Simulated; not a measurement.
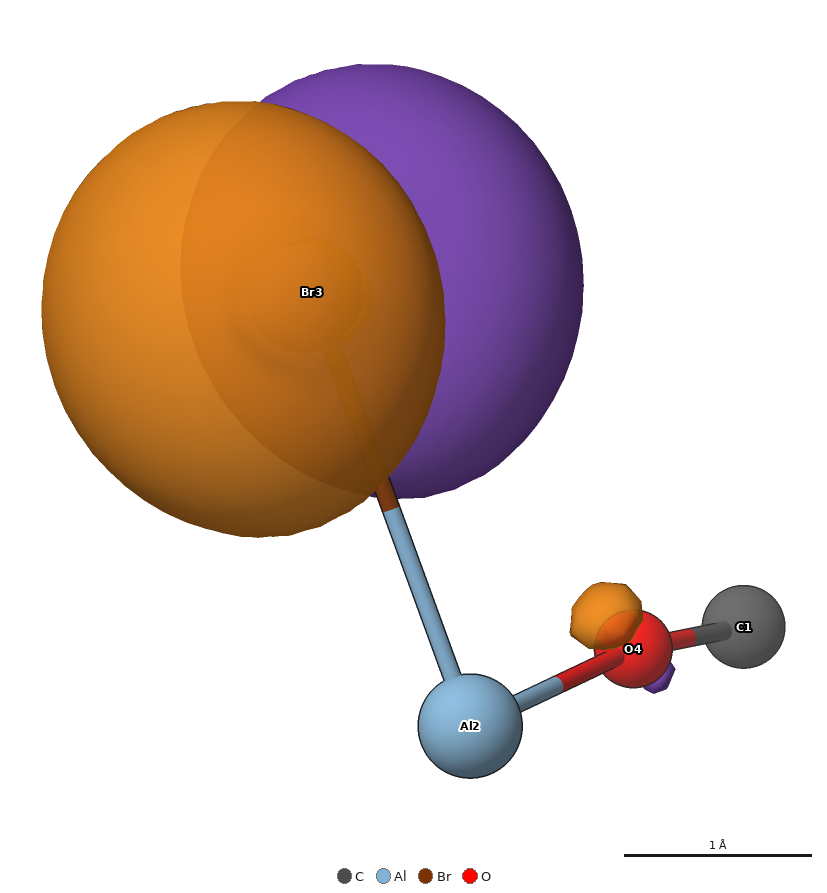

CAlBrO (charge −1, doublet). The HOMO−1 (β) at ±0.15 Å⁻³ᐟ² (orange and purple are the two phases), seen at an oblique angle.

Geometry: PBE0-D3(BJ)/def2-SVPD; the highest occupied orbital lies above zero, a sign that basis and functional describe the outermost electron poorly.

Computed with isolated molecule in a Gaussian basis; Kohn-Sham density functional theory, functional PBE0.

```xyz
4

C    -0.7811    0.3417    1.7505
Al    0.1498   -0.9900   -0.9329
Br    2.0268    0.5975   -1.3441
O    -0.3565   -0.1091    0.7098
```

Where does this orbital lie, and at what energy?

By Hirshfeld shares it lies mainly on Br3 (about 90 %); it is symmetric in the molecular plane (an in-plane orbital: σ, lone-pair or in-plane π type); largely a lone pair of Br3. Its energy is −3.58 eV.

Cost: the run behind this (4 atoms in its input) took 17 s of wall time on 2 threads of Arm Neoverse V2. The host was shared with other jobs. The program was a development build.
